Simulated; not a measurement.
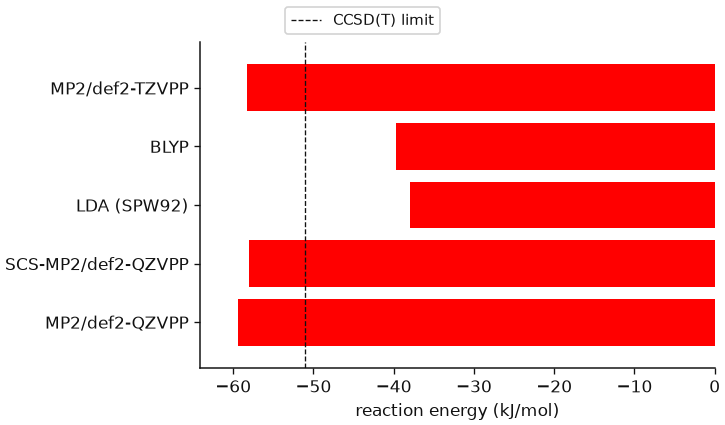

Electronic reaction energy of AlSi₂H₅O ([SiH3][SiH]1[O][AlH]1) + CH₆OSSi ([SiH3]OCS) → CH₈OSSi₂ ([SiH3]OCS[SiH3]) + AlSiH₃O ([O]1[AlH][SiH2]1) (SMILES in brackets) at several levels (functionals in def2-TZVPP unless a basis is named), isolated molecules at PBE0-D4 triple-zeta geometries, minima by their frequencies, no zero-point or thermal terms. The line is frozen-core CCSD(T) at the basis limit (MP2 extrapolated from triple and quadruple zeta, plus CCSD(T) less MP2 in a smaller set). The distance of MP2/def2-TZVPP, SCS-MP2/def2-QZVPP and MP2/def2-QZVPP to the limit includes basis error.

Which level comes closest to the line (CCSD(T) limit), and which misses most?

Closest SCS-MP2/def2-QZVPP (−58.1 kJ/mol), against −51.0 kJ/mol; farthest LDA (SPW92) (−38.0 kJ/mol).

What range do the values span, the line included?

From −59.4 kJ/mol (MP2/def2-QZVPP) to −38.0 kJ/mol (LDA (SPW92)).

Note: one conformer of each flexible molecule.
